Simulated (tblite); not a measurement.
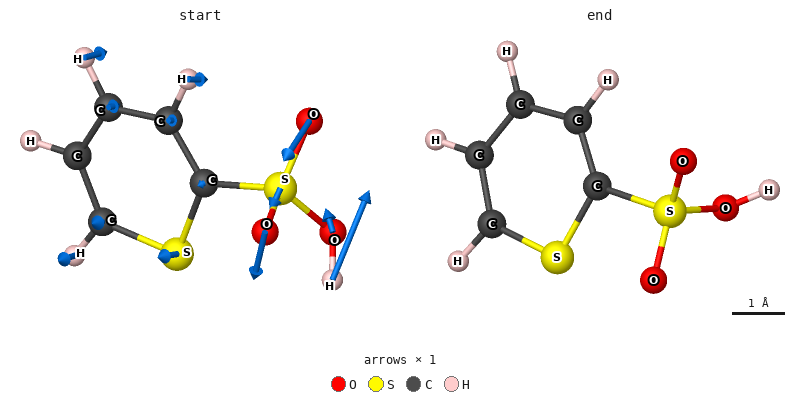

The structure of C$_{5}$H$_{5}$O$_{3}$S$_{2}$ (charge +1) before (left) and after (right) a relaxation, at one scale. The blue arrows give the displacements, at their true length.

A ball-and-stick model, seen at a tilt.

The calculation used GFN2-xTB geometry optimisation, gas phase in tblite. 

> What changed between the two?

An H atom moves most after the best rigid fit: 1.91 Å. By element the largest moves are H 1.91 Å, O 1.32 Å, S 0.65 Å, C 0.43 Å. Near-neighbour distances that change, for instance: C–S 1.784 → 1.683 Å, C–S 1.762 → 1.699 Å, O–S 1.462 → 1.420 Å, C–C 1.409 → 1.368 Å. Bond angles that change, for instance: S–C–S 120.3° → 108.2°, S–C–C 117.1° → 125.3°, O–S–C 104.9° → 96.8°. Among other motions, torsion angles change about O–S by about 120°, C–S by about 55°. Over 132 geometry steps the energy falls by 15.5 kcal/mol. Cost: 0.92 s on 1 thread of Arm Neoverse V2, with other jobs on the host.
